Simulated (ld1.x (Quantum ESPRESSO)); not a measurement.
# Thulium: generating and testing a PAW potential

Aim: build the potential from the settings below, then test how well it stands in for the atom: other configurations, scattering, ghost states and the plane-wave cutoff that it needs.

The numbers are computed with ld1.x (Quantum ESPRESSO) 7.5 (PBE, scalar-relativistic, spin-unpolarised reference atom).

## (1) Settings

Typed settings, in words:

```json
{
 "element": "thulium (Tm, Z = 69)",
 "type": "PAW",
 "frozen core": "[Kr] 4d10",
 "valence charge": "23",
 "reference configuration": "4f13 5s2 5p6 5d0 6s2 6p0",
 "partial waves": "5s (bound): rcut 1.80, rcutus 2.15 bohr; 6s (bound): rcut 1.80, rcutus 2.15 bohr; 5p (bound): rcut 1.95, rcutus 2.30 bohr; 6p (bound, empty): rcut 1.95, rcutus 2.30 bohr; 5d (bound, empty): rcut 2.50, rcutus 3.05 bohr; 5d channel at 4.85 Ry: rcut 2.50, rcutus 3.05 bohr; 4f (bound): rcut 0.95, rcutus 1.00 bohr; 4f channel at 0.45 Ry: rcut 0.95, rcutus 1.00 bohr",
 "local potential": "all-electron potential smoothed inside 2.75 bohr (lloc = -1)",
 "core correction": "Bessel-smoothed model core inside 0.85 bohr",
 "augmentation charge": "PSQ, inside the norm-conserving radii"
}
```

An earlier all-electron run gives the scale for the radii.

All-electron outer shells of the reference configuration (PBE, scalar-relativistic, ld1.x):

```csv
shell,level (eV),outermost node (bohr),outermost maximum (bohr)
4p,-326.31,0.26,0.49
4d,-171.61,0.24,0.50
5s,-53.37,0.59,1.10
5p,-26.90,0.63,1.26
6s,-3.87,1.49,3.33
4f,-3.09,–,0.50
6p,-1.12,1.84,4.67
5d,-0.79,0.72,2.12
```

## (2) Generating the potential

Contents of Tm.in:

```
 &input
   title='Tm', zed=69., rel=1, dft='PBE', iswitch=3,
   config='[Xe] 4f13 5d0 6s2 6p0',
   nld=4, rlderiv=3.30, eminld=-6.0, emaxld=5.0, deld=0.02
 /
 &inputp
   pseudotype=3, lpaw=.true., tm=.true., lloc=-1, rcloc=2.75,
   nlcc=.true., new_core_ps=.true., rcore=0.85,
   which_augfun='PSQ', rmatch_augfun_nc=.true.,
   file_pseudopw='Tm.UPF', file_wfcaegen='ae.wfc', file_wfcncgen='nc.wfc', file_beta='beta', file_chi='chi', file_wfcusgen='us.wfc'
 /
8
5S  1  0   2.00   0.00  1.80  2.15  0.0
6S  2  0   2.00   0.00  1.80  2.15  0.0
5P  2  1   6.00   0.00  1.95  2.30  0.0
6P  3  1   0.00   0.00  1.95  2.30  0.0
5D  3  2   0.00   0.00  2.50  3.05  0.0
5D  3  2   0.00   4.85  2.50  3.05  0.0
4F  4  3  13.00   0.00  0.95  1.00  0.0
4F  4  3   0.00   0.45  0.95  1.00  0.0
 &test
   configts(1)='4f13 5s2 5p6 5d0 6s2 6p0'
 /
```

Run with:

```console
$ ld1.x < Tm.in > Tm.out
```

The output, Tm.out (without the banner and most projector matrices):

```text
     Program LD1 v.7.5
     --------------------------- All-electron run ----------------------------

     Tm
     scalar relativistic calculation

     atomic number is 69.00
     dft =PBE   lsd =0 sic =0 latt =0  beta=0.20 tr2=1.0E-14
     Exchange-correlation= PBE
                           (   1   4   3   4   0   0   0)
     mesh =1269 r(mesh) = 101.07810 a.u. xmin = -7.00 dx = 0.01250
     1 Ry =  13.60569312 eV, c = 137.03599908

     n l     nl                  e(Ry)          e(Ha)          e(eV)
     1 0     1S 1( 2.00)     -4357.8710     -2178.9355    -59291.8555
     2 0     2S 1( 2.00)      -735.2324      -367.6162    -10003.3462
     2 1     2P 1( 6.00)      -649.0993      -324.5496     -8831.4458
     3 0     3S 1( 2.00)      -165.2394       -82.6197     -2248.1968
     3 1     3P 1( 6.00)      -139.1623       -69.5812     -1893.3997
     4 0     4S 1( 2.00)       -32.5497       -16.2749      -442.8614
     4 1     4P 1( 6.00)       -23.9831       -11.9915      -326.3060
     3 2     3D 1(10.00)      -106.9927       -53.4964     -1455.7104
     5 0     5S 1( 2.00)        -3.9229        -1.9615       -53.3744
     5 1     5P 1( 6.00)        -1.9771        -0.9886       -26.9003
     4 2     4D 1(10.00)       -12.6128        -6.3064      -171.6056
     4 3     4F 1(13.00)        -0.2272        -0.1136        -3.0906
     5 2     5D 1( 0.00)        -0.0579        -0.0290        -0.7884
     6 0     6S 1( 2.00)        -0.2847        -0.1424        -3.8741
     6 1     6P 1( 0.00)        -0.0823        -0.0411        -1.1196

     final scf error:  8.8E-15 reached in  29 iterations

     Etot =  -27134.947358 Ry,  -13567.473679 Ha, -369189.766667 eV

     Ekin =   29498.065845 Ry,   14749.032923 Ha,  401341.631609 eV
     Encl =  -66698.679213 Ry,  -33349.339606 Ha, -907481.761078 eV
     Eh   =   10635.946522 Ry,    5317.973261 Ha,  144709.424448 eV
     Exc  =    -570.280512 Ry,    -285.140256 Ha,   -7759.061647 eV

     normalization and overlap integrals

     s(1S/1S) =  1.000000  <r> =   0.0200  <r2> =    0.0005  r(max) =   0.0126
     s(2S/2S) =  1.000000  <r> =   0.0849  <r2> =    0.0085  r(max) =   0.0718
     s(2P/2P) =  1.000000  <r> =   0.0754  <r2> =    0.0069  r(max) =   0.0588
     s(3S/3S) =  1.000000  <r> =   0.2209  <r2> =    0.0558  r(max) =   0.2026
     s(3P/3P) =  1.000000  <r> =   0.2203  <r2> =    0.0562  r(max) =   0.2001
     s(4S/4S) =  1.000000  <r> =   0.4978  <r2> =    0.2798  r(max) =   0.4623
     s(4P/4P) =  1.000000  <r> =   0.5284  <r2> =    0.3178  r(max) =   0.4860
     s(3D/3D) =  1.000000  <r> =   0.1999  <r2> =    0.0469  r(max) =   0.1638
     s(5S/5S) =  1.000000  <r> =   1.2303  <r2> =    1.7071  r(max) =   1.0952
     s(5P/5P) =  1.000000  <r> =   1.4735  <r2> =    2.4818  r(max) =   1.2566
     s(4D/4D) =  1.000000  <r> =   0.5716  <r2> =    0.3795  r(max) =   0.4983
     s(4F/4F) =  1.000001  <r> =   0.8112  <r2> =    0.9293  r(max) =   0.4983
     s(5D/5D) =  1.000000  <r> =   3.7898  <r2> =   19.1453  r(max) =   2.1242
     s(6S/6S) =  1.000000  <r> =   3.9716  <r2> =   18.0393  r(max) =   3.3314
     s(6P/6P) =  1.000000  <r> =   5.8760  <r2> =   40.1292  r(max) =   4.6688

     ------------------------ End of All-electron run ------------------------

     --------------------- Generating PAW atomic setup --------------------

      Generating local potential from pseudized AE potential:
      Matching radius rcloc =   2.7500

      Local pseudo, rcloc= 2.762 Estimated cut-off energy=     3.23 Ry

      Computing core charge for nlcc:

       r > 0.85 : true rho core
      Core charge pseudized with two Bessel functions
      Integrated core pseudo-charge :  21.54
      Wfc-us  5S rcutus= 2.151  Estimated cut-off energy=    12.13 Ry
      Wfc-us  6S rcutus= 2.151  Estimated cut-off energy=    24.65 Ry
      Wfc-us  5P rcutus= 2.318  Estimated cut-off energy=    15.80 Ry
      Wfc-us  6P rcutus= 2.318  Estimated cut-off energy=    29.07 Ry
      Wfc-us  5D rcutus= 3.052  Estimated cut-off energy=    12.08 Ry
      Wfc-us  5D rcutus= 3.052  Estimated cut-off energy=    16.65 Ry
      Wfc-us  4F rcutus= 0.991  Estimated cut-off energy=   160.37 Ry
      Wfc-us  4F rcutus= 0.991  Estimated cut-off energy=   165.41 Ry

     Required augmentation: PSQ   radius:    3.050000

     Q pseudized with Bessel functions
     Expected ecutrho=     663.8366 due to l1=  3   l2=  3

     Estimated PAW energy = -946.593024 Ryd

     The PAW screened D coefficients
    -0.68612     0.55981     0.00000     0.00000     0.00000     0.00000
     0.00000     0.00000
     0.55981     0.10210     0.00000     0.00000     0.00000     0.00000
     0.00000     0.00000
     0.00000     0.00000    -1.39942    -0.18609     0.00000     0.00000
     0.00000     0.00000
     0.00000     0.00000    -0.18609    -0.15886     0.00000     0.00000
     0.00000     0.00000
     0.00000     0.00000     0.00000     0.00000    -0.12447     0.08227
     0.00000     0.00000
     0.00000     0.00000     0.00000     0.00000     0.08227     0.66073
     0.00000     0.00000
     0.00000     0.00000     0.00000     0.00000     0.00000     0.00000
   -11.21560    -6.15877
     0.00000     0.00000     0.00000     0.00000     0.00000     0.00000
    -6.15877    -3.44389

     The PAW descreened D coefficients (US)
    -1.70637    -0.26452     0.00000     0.00000     0.00000     0.00000
     0.00000     0.00000
    -0.26452    -0.96593     0.00000     0.00000     0.00000     0.00000
     0.00000     0.00000
     0.00000     0.00000    -1.55903    -0.51091     0.00000     0.00000
     0.00000     0.00000
     0.00000     0.00000    -0.51091    -0.63448     0.00000     0.00000
     0.00000     0.00000
     0.00000     0.00000     0.00000     0.00000    -0.10475     0.93095
     0.00000     0.00000
     0.00000     0.00000     0.00000     0.00000     0.93095     2.52318
     0.00000     0.00000
     0.00000     0.00000     0.00000     0.00000     0.00000     0.00000
    -7.74060    -4.09281
     0.00000     0.00000     0.00000     0.00000     0.00000     0.00000
    -4.09281    -2.21308

     ------------------- End of pseudopotential generation -------------------

     [... the all-electron block is printed once more ...]


     Computing logarithmic derivative in   3.31071
     Computing logarithmic derivative in   3.31071
     Computing the partial wave expansion
     R is outside the sphere for l=    0 j= 0.00
     R is outside the sphere for l=    0 j= 0.00
     R is outside the sphere for l=    1 j= 0.00
     R is outside the sphere for l=    1 j= 0.00
     R is outside the sphere for l=    2 j= 0.00
     R is outside the sphere for l=    2 j= 0.00
     R is outside the sphere for l=    3 j= 0.00
     R is outside the sphere for l=    3 j= 0.00

     ---------------------- Testing the pseudopotential ----------------------

     Tm
     scalar relativistic calculation

     atomic number is 69.00   valence charge is 23.00
     dft = SLA  PW   PBX  PBC   lsd =0 sic =0 latt =0  beta=0.20 tr2=1.0E-14
     mesh =1269 r(mesh) = 101.07810 xmin = -7.00 dx = 0.01250

     n l     nl             e AE (Ry)        e PS (Ry)    De AE-PS (Ry)
     4 3     4F   1(13.00)       -0.22716       -0.22743        0.00028
     1 0     5S   1( 2.00)       -3.92295       -3.92317        0.00023
     2 1     5P   1( 6.00)       -1.97713       -1.97734        0.00021
     3 2     5D   1( 0.00)       -0.05795       -0.05805        0.00010
     2 0     6S   1( 2.00)       -0.28474       -0.28482        0.00008
     3 1     6P   1( 0.00)       -0.08229       -0.08234        0.00006

     eps = 4.2E-15  iter =  9

     Etot =  -27134.947358 Ry,  -13567.473679 Ha, -369189.766667 eV
     Etotps =  -946.593037 Ry,    -473.296519 Ha,  -12879.054379 eV

     Ekin =     801.438504 Ry,     400.719252 Ha,   10904.126343 eV
     Encl =   -1602.038785 Ry,    -801.019393 Ha,  -21796.848083 eV
     Ehrt =     424.287295 Ry,     212.143648 Ha,    5772.722732 eV
     Ecxc =    -570.280051 Ry,    -285.140026 Ha,   -7759.055371 eV
     (Ecc =     -78.251170 Ry,     -39.125585 Ha,   -1064.661410 eV)

     ---------------------- End of pseudopotential test ----------------------
```

Wall time 3.5 s (1 thread of Neoverse-V1, shared host). (Generation and the later configuration tests together.)

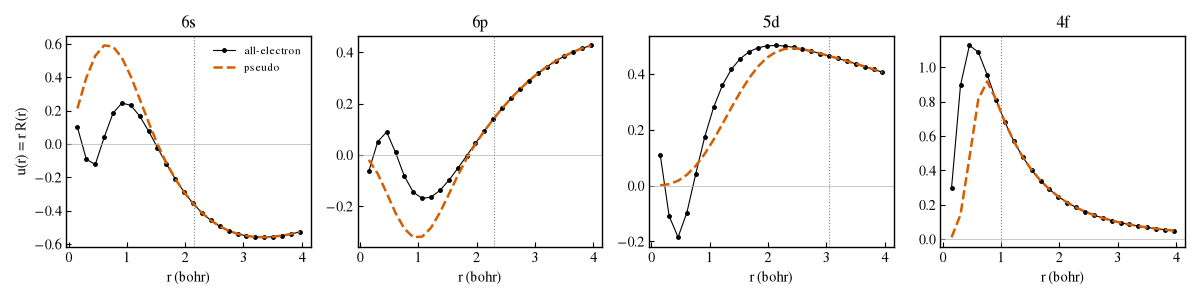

Bound waves of the atom and their pseudo partners (6s, 6p, 5d, 4f), with the matching radii dotted. The curves join 26 sampled radii, too few to resolve the innermost nodes.

(Continued in part 2 of 2.)
